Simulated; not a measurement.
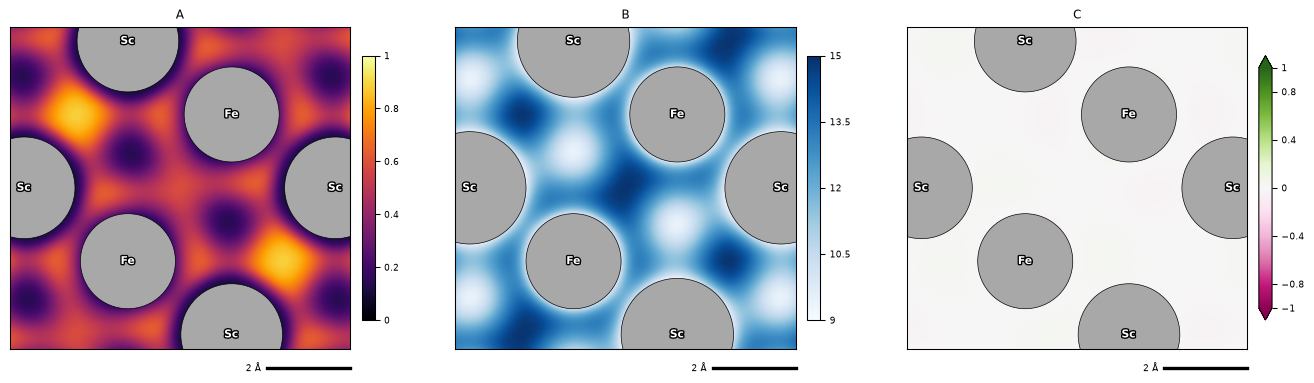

Sc3Fe: 3 fields on the (111) plane of the cell of the magnetic structure, with unlabelled colour scales. Grey discs cover the atomic cores.

Space group Pm-3m (the run itself found P4/mmm); started from the Cu3Au (L1_2) prototype, which need not be the ambient phase; spin-polarised.

These are results of DFT PBE, scalar-relativistic, plane waves, PAW, not measurements.

Which field does each panel show? The fields are: electron localisation function, electrostatic potential energy of an electron and spin density.

Panel A: electron localisation function. Panel B: electrostatic potential energy of an electron (low next to the atoms, rising into the space between them). Panel C: spin density (confined to the magnetic sites and close to zero elsewhere). From the grid: Sc–Fe (3.06 Å): the ELF is about 0.35 at the midpoint.

Timing: the PBE single point behind this (8 atoms in its input) took 3.2 min (wall time) on one thread of Arm Neoverse N1, with a peak memory of 1 GiB. The host was shared, so the time is rough. The program was a development build.
